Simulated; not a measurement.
# SnSe (CsCl type): Wannier functions and tight-binding models, part 2 of 2

Aim: build maximally localised Wannier functions for SnSe (CsCl type) from several sets of trial orbitals, and check spreads and centres, and how well the models interpolate the bands. The runs, in order: PBE, anion s p, 4×4×4; PBE, anion p, 4×4×4; PBE, all s p, disentangled, 4×4×4; r2SCAN, anion s p, 4×4×4; r2SCAN, anion p, 4×4×4; r2SCAN, all s p, disentangled, 4×4×4 (level, trial orbitals, Wannier mesh).

Plane waves, PAW; no spin-orbit coupling unless a run is so named. The steps go on from the part before.

### Step 4. PBE, all s p, disentangled, 4×4×4

Contents of input.yaml:

```yaml
crystal:
  lattice:
    - [3.6653564515, 0.0, 0.0]
    - [0.0, 3.6653564515, 0.0]
    - [0.0, 0.0, 3.6653564515]
  atoms:
    - { symbol: Sn, position: [0.0, 0.0, 0.0] }
    - { symbol: Se, position: [0.5, 0.5, 0.5] }
kpoints:
  mp_grid: { grid: [6, 6, 6] }
  band_path:
    path:
      - [[0.0, 0.0, 0.0], [-1.015058792736e-50, 0.5, -7.975894091114e-69], [0.5, 0.5, -8.757356298429e-35], [0.0, 0.0, 0.0], [0.5, 0.5, 0.5], [-1.015058792736e-50, 0.5, -7.975894091114e-69]]
      - [[0.5, 0.5, 0.5], [0.5, 0.5, -8.757356298429e-35]]
    npoints: 10
hamiltonian:
  xc: pbe
scf:
  occupations: { method: fermi_dirac, width: 0.02 }
  n_extra_bands: 8
output:
  forces: false
  stress: false
  eigenvalues: true
  wannier:
    kmesh: [4, 4, 4]
    projections:
      - { species: Se, l: s, shell: 4 }
      - { species: Se, l: p, shell: 4 }
      - { species: Sn, l: s, shell: 5 }
      - { species: Sn, l: p, shell: 5 }
    minimise: true
    write_hr: true
    conv_tol: 1.0e-08
    max_iter: 3000
    disentanglement: { window: [-15.44, 26.56], frozen_window: [2.56, 12.06] }
```

The run is started by

```
> dft run input.yaml --threads 4 --pin off --max-ram 3686MiB --backend cpu --events-out ev --progress --plain --runs-dir out
```

Standard output:

```text
Warning: RAYON_NUM_THREADS=4 ignored (pool sized by the plan → 4); use --threads N
scf.n_extra_bands = 8 over 15 filled bands (N_el = 30.0): the run solves 23 bands
Engine: dft, x86_64-unknown-linux-gnu
Pseudopotentials: kind: paw
Pseudopotential: Sn, paw, valence charge 14, recommended cutoff 420 eV (normal), Sn.paw
Pseudopotential: Se, paw, valence charge 16, recommended cutoff 420 eV (normal), Se.paw
Functional definition: PBE
  parameter kappa = 0.804
  parameter beta = 0.06672455060314922
  exchange = pbe_x(kappa = kappa, mu = beta*pi^2/3)
  correlation = pbe_c(beta = beta)
Crystal: 2 atoms, lattice volume = 49.243 Å³
Basis set: ecut = 420 eV, 949 PW (Γ)
Bands: 23, of which v1, the nominal top of the filled ones, is band 15 counted from 1 (14 counted from 0)
Symmetry: 48 space group operations
Space group: Pm-3m (ITA 221), of the structure as read, at distance tolerance 3.7e-5 Å
k-points: 20 of 216
Non-local potential: Sn, projectors of the file, l = 0: 2, l = 1: 2, l = 2: 2, l = 3: 2
Non-local potential: Se, projectors of the file, l = 0: 2, l = 1: 2, l = 2: 3, l = 3: 1
PAW form: soft (Blöchl's): semilocal exchange-correlation on the pseudo side does not see the compensation charge
PAW one-centre angular grid: Sn, 590 points (default); XC on 64 Gauss nodes
PAW one-centre angular grid: Se, 590 points (default); XC on 64 Gauss nodes
Initial density: superposition of atomic densities (neutral atoms: chi_scale 0, normalization atom), corrected by the library's trained network
Initial wavefunctions: pseudopotential atomic-orbital guess
Functional: x = pbe(κ = 0.804, μ = 0.2195149727645171), c = pbe(β = 0.06672455060314922)
SCF iter   1: F=—  HF=-11493.650035 eV  |F-HF|=—  |Δ(HF+E_count)|=         —  Δρ=9.28e-4  dr2=2.55e-4  ethr=1.77e-3  ⟨swp⟩=6.5  Hψ=2301  notcnv=0  defer=1
preconditioner: auto → Resta (q_TF=auto, 2.512 Å⁻¹)  ε∞=2.3  [insulator: Δε(μ)=0.236 eV  Ē_g=21.086 eV  σ=0.020 eV  W_gap=0.55  n_scr=18 (ndim 8)  ℏωp=23.7 eV  f_vac=0.000  D(μ)=2.36/eV (n_scr^D=18)  ε∞_Penn≈2.3]
SCF iter   2: F=—  HF=-11493.648980 eV  |F-HF|=—  |Δ(HF+E_count)|=   1.06e-3  Δρ=4.64e-4  dr2=6.39e-5  ethr=8.49e-7  ⟨swp⟩=2.4  Hψ=963  notcnv=0  defer=23
SCF iter   3: F=—  HF=-11493.649015 eV  |F-HF|=—  |Δ(HF+E_count)|=   3.49e-5  Δρ=2.50e-4  dr2=2.29e-5  ethr=2.13e-7  ⟨swp⟩=2.4  Hψ=724  notcnv=0  defer=23
SCF iter   4: F=—  HF=-11493.649030 eV  |F-HF|=—  |Δ(HF+E_count)|=   1.51e-5  Δρ=3.75e-5  dr2=1.29e-6  ethr=7.65e-8  ⟨swp⟩=2.0  Hψ=502  notcnv=0  defer=23
iter 5 did not close the SCF: its close was put off for the readings that it lacked (scf_convergence_deferred on its scf_iter line)
SCF iter   5: F=-11493.649029 eV  HF=-11493.649029 eV  |F-HF|=5.86e-9  |Δ(HF+E_count)|=   5.18e-7  Δρ=7.19e-6  dr2=1.66e-8  ethr=4.29e-9  ⟨swp⟩=2.0  Hψ=704  notcnv=0  defer=23
SCF iter   6: F=-11493.649029 eV  HF=-11493.649029 eV  |F-HF|=1.86e-10  |Δ(HF+E_count)|=   1.18e-8  Δρ=7.86e-7  dr2=2.60e-10  ethr=5.52e-11  ⟨swp⟩=5.0  Hψ=1721  notcnv=0
SCF 1 converged in 6 iterations: F = -11493.649029 eV  dr2 = 2.60e-10
NSCF: frozen V_eff on 62 k-points
NSCF: frozen V_eff on 13 k-points
the Wannier pass solved 13 of the 64 points of its mesh, and has the states at the others by symmetry: states obtained by the crystal's operations at points that were solved too leave a residual of 3.56e-13 eV (read by the count's bands and the next), within 4.17e-6 eV
NSCF: frozen V_eff on 13 k-points
the Wannier pass solved 13 of the 64 points of its mesh, and has the states at the others by symmetry: states obtained by the crystal's operations at points that were solved too leave a residual of 3.48e-13 eV (read by the count's bands and the next), within 4.17e-6 eV
NSCF: frozen V_eff on 13 k-points
the Wannier pass solved 13 of the 64 points of its mesh, and has the states at the others by symmetry: states obtained by the crystal's operations at points that were solved too leave a residual of 4.82e-13 eV (read by the count's bands and the next), within 4.17e-6 eV
SCF converged after 6 iterations
Free energy (F): -11493.649029 eV
Harris-Foulkes:  -11493.649029 eV  (|F-HF|=1.86e-10)
Internal energy: -11493.646188 eV  (E = F + TS)
E sigma→0 (E₀):  -11493.647609 eV
Entropy (-TS):   -0.002841 eV (-1.421 meV/atom)
Fermi energy:    10.127305 eV
--- Per-component energies (eV) ---
  E_band       = -434.195042
  E_kinetic    = 303.194155
  E_local      = -3040.330159  (includes V_loc(G=0)·N_el)
  E_nonlocal   = -628.524067
  E_hartree    = 1628.545168
  E_xc         = -487.563075
  E_vxc        = -194.848942  (∫ρ·V_xc dr)
  E_paw        = -6044.142250  (= ΣΔE_a)
  E_vpaw       = -130.775465  (= ΣTr[D̂ρ^β])
  E_aug_tail   = -0.000565  (compensation charges beyond the density's cutoff)
  E_ewald      = -3224.825396
  E_smearing   = -0.002841  (= −TS)
  E_closure    = -0.000000  (closes the sum)
  Σ components = -11493.649029   (vs F -11493.649029, Δ=0.00e0)
--- Band table (eV; the first three rows and the last of 20) ---
  k-point 0: bands = ["-37.0374", "-37.0374", "-37.0371", "-37.0371", "-37.0371", "-11.4057", "-11.4057", "-11.3285", "-11.3285", "-11.3285", "-3.5274", "4.4832", "8.3305", "8.3305", "8.3305", "14.5957", "14.5957", "16.3204", "16.3204", "16.3204", "22.7866", "22.7866", "22.7866"]
  k-point 1: bands = ["-37.0374", "-37.0372", "-37.0372", "-37.0372", "-37.0371", "-11.4049", "-11.3904", "-11.3335", "-11.3335", "-11.3281", "-3.3268", "3.8195", "8.3904", "8.5725", "8.5725", "14.3968", "14.8651", "15.5863", "15.5863", "16.7317", "21.7045", "22.3272", "22.3272"]
  k-point 2: bands = ["-37.0374", "-37.0373", "-37.0373", "-37.0371", "-37.0367", "-11.4035", "-11.3599", "-11.3436", "-11.3436", "-11.3272", "-2.8333", "2.5019", "9.0223", "9.1863", "9.1863", "12.3328", "14.1245", "14.1245", "15.6606", "19.2013", "20.0420", "22.8565", "22.8565"]
  k-point 19: bands = ["-37.0376", "-37.0376", "-37.0376", "-37.0360", "-37.0360", "-11.3708", "-11.3708", "-11.3708", "-11.3082", "-11.3082", "-1.4124", "5.7190", "7.1961", "7.1961", "7.1961", "9.1074", "9.1074", "9.1074", "24.2566", "24.2566", "24.2566", "28.1068", "28.1068"]
Wannier search: line search 1 of at most 3000: gauge-dependent spread (as the search counts it) 5.2184843 Å², largest recent change 9.9e-1 Å² and fall left 5.5e-3 Å² against conv_tol 1.0e-8 Å², 0 stops escaped
WARN: <dir> by an estimate from the overlaps, the levels of the selected subspace lie 0.040 eV from the frozen bands on average, midway between mesh points. Up to 0.02 eV counts as a good interpolation. More projections, another frozen window or a finer output.wannier.kmesh can bring them closer
WARN: <dir> 2 periodic images of 2 elements of H(R) lie 4.88e-4 to 1.95e-3 Å beyond their element's nearest image, near the 9.77e-4 Å window within which an element is shared among its images; whether they share it moves the interpolated H(k) by 7.7e-3 eV (Frobenius norm, root mean square over the Brillouin zone); at the model's own mesh points H(k) does not change
```

Run time: 2.5 s. Hardware: 4 threads of Intel Xeon Platinum 8259CL at 2.50GHz (Skylake/Cascade Lake), shared host; peak memory 0.41 GiB.

wannier.win, as written (k points left out):

```
! dft wannier90 interface
! projections by site (counted from 0) and shell: 1 4S, 1 4P, 0 5S, 0 5P
! states of the run's bands (counted from 1): 1-5, 11-29
num_bands = 24
num_wann  = 8
num_iter  = 2000
conv_tol = 1e-8
conv_window = 5
dis_win_min = -15.44
dis_win_max = 26.56
dis_froz_min = 2.56
dis_froz_max = 12.06
dis_num_iter = 10000
guiding_centres = true
write_hr = true

begin unit_cell_cart
Ang
  3.6653564515  0.0  0.0
  0.0  3.6653564515  0.0
  0.0  0.0  3.6653564515
end unit_cell_cart

begin atoms_frac
Sn  0.0  0.0  0.0
Se  0.5  0.5  0.5
end atoms_frac

mp_grid = 4 4 4
```

The windows are typed on the program's own energy scale, on which the last band filled by count tops at 10.56 eV (the bands overlap, so it is not filled everywhere).

The head of wannier.spreads.toml:

```toml
omega_i_ang2 = 10.149677562512707
omega_d_ang2 = 0.003316878917043494
omega_od_ang2 = 2.8346451112071387
omega_total_ang2 = 12.987639552636889
least_projectability = 0.9230740196205404
b_vectors_match_mmn = true
n_iter = 65
converged = true
rejected_fitted_steps = 0
dis_converged = true
dis_n_iter = 62
dis_n_moved = 0
dis_level_miss = 0.04017844188561369
```

The functions (centres in Å, on-site energies from the highest level of the last filled band):

```csv
n,x,y,z,spread (Å²),on-site (eV),nearest atoms,distance (Å)
1,2.140,2.133,1.525,1.327,-4.284,Se2,0.53
2,1.930,1.932,2.342,1.336,-4.143,Se2,0.53
3,1.323,1.932,1.735,1.336,-4.143,Se2,0.53
4,1.926,1.321,1.740,1.339,-4.132,Se2,0.53
5,-0.389,0.386,0.389,1.892,-0.866,Sn1,0.67
6,-0.117,0.118,-0.647,1.918,-0.668,Sn1,0.67
7,0.647,0.118,0.117,1.918,-0.668,Sn1,0.67
8,-0.116,-0.647,0.116,1.920,-0.657,Sn1,0.67
```

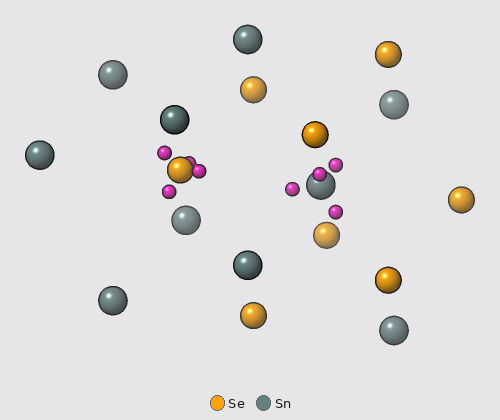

The centres of one cell as small magenta balls, with the atoms within 3.1 Å of them; no cell is drawn.

The largest hoppings ⟨m, 0|H|n, R⟩, one of each Hermitian pair (signs follow the phases of the functions):

```csv
m,n,R,distance (Å),t (eV)
1,2,0 0 0,0.87,-2.753
1,3,0 0 0,0.87,2.753
1,4,0 0 0,0.87,2.747
2,3,0 0 0,0.86,2.683
2,4,0 0 0,0.86,2.677
3,4,0 0 0,0.86,-2.677
5,6,0 0 0,1.10,1.974
5,7,0 0 0,1.10,-1.974
5,8,0 0 0,1.10,1.968
6,7,0 0 0,1.08,1.877
6,8,0 0 0,1.08,-1.871
7,8,0 0 0,1.08,1.871
1,8,1 1 0,2.18,1.510
4,5,1 0 0,2.13,1.496
```

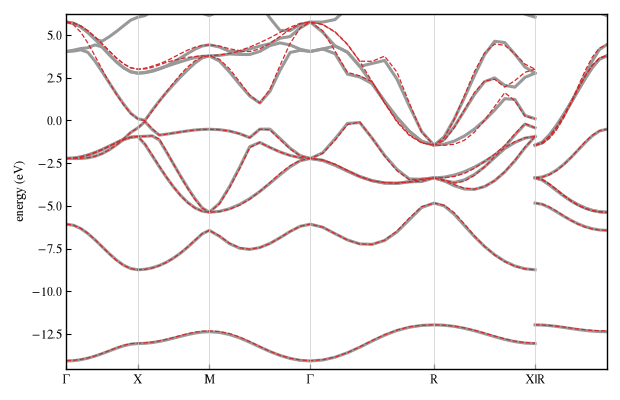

Computed bands near the Fermi level, where this level leaves no gap (grey) and the bands interpolated from the model (red, dashed), from the highest level of the last filled band. Only the window of the computed bands is shown.

Along the path each interpolated band stays within 0.06, 0.10, 0.07, 0.08, 0.10, 0.35, 0.74, 0.72 eV of the nearest computed level, from the lowest band up; bands outside the frozen window needn't match, and between the mesh's points a coarse mesh lets the others stray too.

### Step 5. r2SCAN, anion s p, 4×4×4

Changes to input.yaml since step 4:

```diff
@@ -16,6 +16,6 @@
 hamiltonian:
-  xc: pbe
+  xc: r2scan
 scf:
   occupations: { method: fermi_dirac, width: 0.02 }
-  n_extra_bands: 8
+  n_extra_bands: 6
 output:
@@ -26,7 +26,3 @@
     kmesh: [4, 4, 4]
-    projections:
-      - { species: Se, l: s, shell: 4 }
-      - { species: Se, l: p, shell: 4 }
-      - { species: Sn, l: s, shell: 5 }
-      - { species: Sn, l: p, shell: 5 }
+    projections: [{ species: Se, l: s, shell: 4 }, { species: Se, l: p, shell: 4 }]
     minimise: true
@@ -35,2 +31,5 @@
     max_iter: 3000
-    disentanglement: { window: [-15.44, 26.56], frozen_window: [2.56, 12.06] }
+  write_density: true
+  write_potential: true
+  elf: true
+  volumetric_format: npy
```

The run is started by

```
> dft run input.yaml --threads 4 --pin off --max-ram 3686MiB --backend cpu --events-out ev --progress --plain --runs-dir out
```

Standard output, cut to the lines that bear on the results:

```text
Warning: RAYON_NUM_THREADS=4 ignored (pool sized by the plan → 4); use --threads N
scf.n_extra_bands = 6 over 15 filled bands (N_el = 30.0): the run solves 21 bands
[...]
[... 1 set-up line as earlier in the session ...]
Pseudopotential: Sn, paw, valence charge 14, recommended cutoff 500 eV (meta_gga), Sn.paw
Pseudopotential: Se, paw, valence charge 16, recommended cutoff 500 eV (meta_gga), Se.paw
Functional definition: r2SCAN
[...]
Crystal: 2 atoms, lattice volume = 49.243 Å³
[...]
SCF converged after 7 iterations
Free energy (F): -11516.987862 eV
[...]
E sigma→0 (E₀):  -11516.986861 eV
Entropy (-TS):   -0.002003 eV (-1.001 meV/atom)
Fermi energy:    10.023192 eV
[...]
--- Band table (eV; the first three rows and the last of 20) ---
[... band rows left out ...]
[...]
Wannier search: line search 1 of at most 3000: gauge-dependent spread (as the search counts it) 2.3584530 Å², largest recent change 4.9e-2 Å² and fall left 1.0e-4 Å² against conv_tol 1.0e-8 Å², 0 stops escaped
```

Run time: 2.2 s. Hardware: 4 threads of Intel Xeon Platinum 8259CL at 2.50GHz (Skylake/Cascade Lake), shared host; peak memory 0.43 GiB.

wannier.win names the bands that the functions span: 11, combinations of 12-15 (counted from 1; 15 are filled by count, though the bands overlap). Combinations are drawn from entangled bands, so such a model needn't follow any one band.

The head of wannier.spreads.toml:

```toml
omega_i_ang2 = 7.458240182000523
omega_d_ang2 = 0.002654854701584938
omega_od_ang2 = 1.4137647223209142
omega_total_ang2 = 8.874659759023022
least_projectability = 0.6660655224834735
b_vectors_match_mmn = true
n_iter = 39
converged = true
rejected_fitted_steps = 0
```

The functions (centres in Å, on-site energies from the highest level of the last filled band):

```csv
n,x,y,z,spread (Å²),on-site (eV),nearest atoms,distance (Å)
1,1.492,1.492,1.492,2.149,-6.526,Se2,0.59
2,1.735,1.735,2.384,2.242,-6.027,Se2,0.57
3,2.384,1.735,1.735,2.242,-6.027,Se2,0.57
4,1.735,2.384,1.735,2.242,-6.027,Se2,0.57
```

Along the path each interpolated band stays within 0.08, 1.99, 0.45, 0.15 eV of the nearest computed level, from the lowest band up.

Misses of an eV or more mean that the model does not follow those bands.

### Step 6. r2SCAN, anion p, 4×4×4

Changes to input.yaml since step 5:

```diff
@@ -26,3 +26,3 @@
     kmesh: [4, 4, 4]
-    projections: [{ species: Se, l: s, shell: 4 }, { species: Se, l: p, shell: 4 }]
+    projections: [{ species: Se, l: p, shell: 4 }]
     minimise: true
@@ -31,5 +31 @@
     max_iter: 3000
-  write_density: true
-  write_potential: true
-  elf: true
-  volumetric_format: npy
```

The run is started by

```
> dft run input.yaml --threads 4 --pin off --max-ram 3686MiB --backend cpu --events-out ev --progress --plain --runs-dir out
```

Standard output, cut to the lines that bear on the results:

```text
Warning: RAYON_NUM_THREADS=4 ignored (pool sized by the plan → 4); use --threads N
scf.n_extra_bands = 6 over 15 filled bands (N_el = 30.0): the run solves 21 bands
[...]
[... 4 set-up lines as earlier in the session ...]
[...]
Crystal: 2 atoms, lattice volume = 49.243 Å³
[...]
SCF converged after 7 iterations
Free energy (F): -11516.987862 eV
[...]
E sigma→0 (E₀):  -11516.986861 eV
Entropy (-TS):   -0.002003 eV (-1.001 meV/atom)
Fermi energy:    10.023192 eV
[...]
--- Band table (eV; the first three rows and the last of 20) ---
[... band rows left out ...]
[...]
Wannier search: line search 1 of at most 3000: gauge-dependent spread (as the search counts it) 0.1691753 Å², largest recent change 2.5e-16 Å² and fall left 1.3e-22 Å² against conv_tol 1.0e-8 Å², 0 stops escaped
```

It took 2.1 s on 4 threads of Intel Xeon Platinum 8259CL at 2.50GHz (Skylake/Cascade Lake), shared host; peak memory 0.46 GiB.

wannier.win names the bands that the functions span: combinations of 12-15 (counted from 1; 15 are filled by count, though the bands overlap). Combinations are drawn from entangled bands, so such a model needn't follow any one band.

The head of wannier.spreads.toml:

```toml
omega_i_ang2 = 8.87208942195834
omega_d_ang2 = 0.000000000000000000000010581909852301605
omega_od_ang2 = 0.16917528654791017
omega_total_ang2 = 9.04126470850625
least_projectability = 0.6660655224834743
b_vectors_match_mmn = true
n_iter = 5
converged = true
rejected_fitted_steps = 0
```

The functions (centres in Å, on-site energies from the highest level of the last filled band):

```csv
n,x,y,z,spread (Å²),on-site (eV),nearest atoms,distance (Å)
1,1.833,1.833,1.833,3.014,-3.606,Se2,0.00
2,1.833,1.833,1.833,3.014,-3.606,Se2,0.00
3,1.833,1.833,1.833,3.014,-3.606,Se2,0.00
```

Along the path each interpolated band stays within 2.37, 1.28, 1.13 eV of the nearest computed level, from the lowest band up.

Misses of an eV or more mean that the model does not follow those bands.

### Step 7. r2SCAN, all s p, disentangled, 4×4×4

Changes to input.yaml since step 6:

```diff
@@ -19,3 +19,3 @@
   occupations: { method: fermi_dirac, width: 0.02 }
-  n_extra_bands: 6
+  n_extra_bands: 8
 output:
@@ -26,3 +26,7 @@
     kmesh: [4, 4, 4]
-    projections: [{ species: Se, l: p, shell: 4 }]
+    projections:
+      - { species: Se, l: s, shell: 4 }
+      - { species: Se, l: p, shell: 4 }
+      - { species: Sn, l: s, shell: 5 }
+      - { species: Sn, l: p, shell: 5 }
     minimise: true
@@ -31 +35,6 @@
     max_iter: 3000
+    disentanglement: { window: [-15.58, 26.42], frozen_window: [2.42, 11.92] }
+  write_density: true
+  write_potential: true
+  elf: true
+  volumetric_format: npy
```

The run is started by

```
> dft run input.yaml --threads 4 --pin off --max-ram 3686MiB --backend cpu --events-out ev --progress --plain --runs-dir out
```

Standard output, cut to the lines that bear on the results:

```text
Warning: RAYON_NUM_THREADS=4 ignored (pool sized by the plan → 4); use --threads N
scf.n_extra_bands = 8 over 15 filled bands (N_el = 30.0): the run solves 23 bands
[...]
[... 4 set-up lines as earlier in the session ...]
[...]
Crystal: 2 atoms, lattice volume = 49.243 Å³
Basis set: ecut = 500 eV, 1237 PW (Γ), exchange–correlation on 108×108×108 points (64 copies of the dense FFT grid, shifted against one another)
Bands: 23, of which v1, the nominal top of the filled ones, is band 15 counted from 1 (14 counted from 0)
[...]
WARN: eigensolver did not converge in 2 slots of this pass, the one above among them; of largest residual over every band (k=9): 1 band(s) unlocked (lowest unlocked band 22, counted from 0; max residual 1.99e-5 eV among the unlocked bands, 1.99e-5 eV over every band); of lowest unlocked [...]
SCF converged after 6 iterations
Free energy (F): -11516.987862 eV
[...]
E sigma→0 (E₀):  -11516.986861 eV
Entropy (-TS):   -0.002003 eV (-1.001 meV/atom)
Fermi energy:    10.023116 eV
[...]
--- Band table (eV; the first three rows and the last of 20) ---
[... band rows left out ...]
[...]
Wannier search: line search 1 of at most 3000: gauge-dependent spread (as the search counts it) 5.1947077 Å², largest recent change 1.0e0 Å² and fall left 5.5e-3 Å² against conv_tol 1.0e-8 Å², 0 stops escaped
WARN: <dir> by an estimate from the overlaps, the levels of the selected subspace lie 0.040 eV from the frozen bands on average, midway between mesh points. Up to 0.02 eV counts as a good interpolation. More projections, another frozen window or a finer output.wannier.kmesh can bring them closer
```

Run time: 4 s. Hardware: 4 threads of Intel Xeon Platinum 8259CL at 2.50GHz (Skylake/Cascade Lake), shared host; peak memory 0.49 GiB.

The eigensolver's warning concerns residuals under 0.0001 eV, too small to move the results.

The windows are typed on the program's own energy scale, on which the last band filled by count tops at 10.44 eV (the bands overlap, so it is not filled everywhere).

The head of wannier.spreads.toml:

```toml
omega_i_ang2 = 9.920512767354992
omega_d_ang2 = 0.003212802865170646
omega_od_ang2 = 2.7996174192441363
omega_total_ang2 = 12.7233429894643
least_projectability = 0.9246546530083971
b_vectors_match_mmn = true
n_iter = 65
converged = true
rejected_fitted_steps = 0
dis_converged = true
dis_n_iter = 55
dis_n_moved = 0
dis_level_miss = 0.04019637872895976
```

The functions (centres in Å, on-site energies from the highest level of the last filled band):

```csv
n,x,y,z,spread (Å²),on-site (eV),nearest atoms,distance (Å)
1,2.140,2.132,1.525,1.303,-4.480,Se2,0.53
2,1.930,1.933,2.342,1.312,-4.337,Se2,0.53
3,1.324,1.933,1.735,1.313,-4.337,Se2,0.53
4,1.925,1.321,1.740,1.315,-4.325,Se2,0.53
5,-0.388,0.384,0.388,1.852,-0.737,Sn1,0.67
6,-0.118,0.119,-0.645,1.875,-0.545,Sn1,0.67
7,0.645,0.119,0.118,1.875,-0.545,Sn1,0.67
8,-0.116,-0.646,0.116,1.877,-0.533,Sn1,0.67
```

Along the path each interpolated band stays within 0.04, 0.10, 0.07, 0.08, 0.11, 0.38, 0.72, 0.74 eV of the nearest computed level, from the lowest band up; bands outside the frozen window needn't match, and between the mesh's points a coarse mesh lets the others stray too.

### Step 8. Comparison

```csv
run,functions,total spread (Å²),invariant part (Å²),mean spread (Å²),largest miss of a band (eV),time
"PBE, anion s p, 4×4×4",4,9.150,7.718,2.288,1.89,1.2 s
"PBE, anion p, 4×4×4",3,9.330,9.129,3.110,2.23,1.1 s
"PBE, all s p, disentangled, 4×4×4",8,12.988,10.150,1.623,0.74,2.5 s
"r2SCAN, anion s p, 4×4×4",4,8.875,7.458,2.219,1.99,2.2 s
"r2SCAN, anion p, 4×4×4",3,9.041,8.872,3.014,2.37,2.1 s
"r2SCAN, all s p, disentangled, 4×4×4",8,12.723,9.921,1.590,0.74,4 s
```

### Step 9. Summary of results

This closing draws on all 2 parts.

| quantity | value |
| --- | --- |
| total spread, PBE, anion s p, 4×4×4 | 9.15 Å² over 4 functions |
| total spread, PBE, anion p, 4×4×4 | 9.33 Å² over 3 functions |
| total spread, PBE, all s p, disentangled, 4×4×4 | 12.99 Å² over 8 functions |
| total spread, r2SCAN, anion s p, 4×4×4 | 8.87 Å² over 4 functions |
| total spread, r2SCAN, anion p, 4×4×4 | 9.04 Å² over 3 functions |
| total spread, r2SCAN, all s p, disentangled, 4×4×4 | 12.72 Å² over 8 functions |
| centres of the first set | 0.56 to 0.59 Å from the nearest atom |

What this shows: With PBE, anion s p, 4×4×4 the 4 functions move off the atoms, with a mean spread of 2.29 Å²; 84 % of the total is gauge invariant. On one set and mesh the functional gives 9.15 (PBE), 8.87 (r2SCAN) Å². The disentangled models miss some band by up to 0.7 eV, which may lie outside their frozen windows.
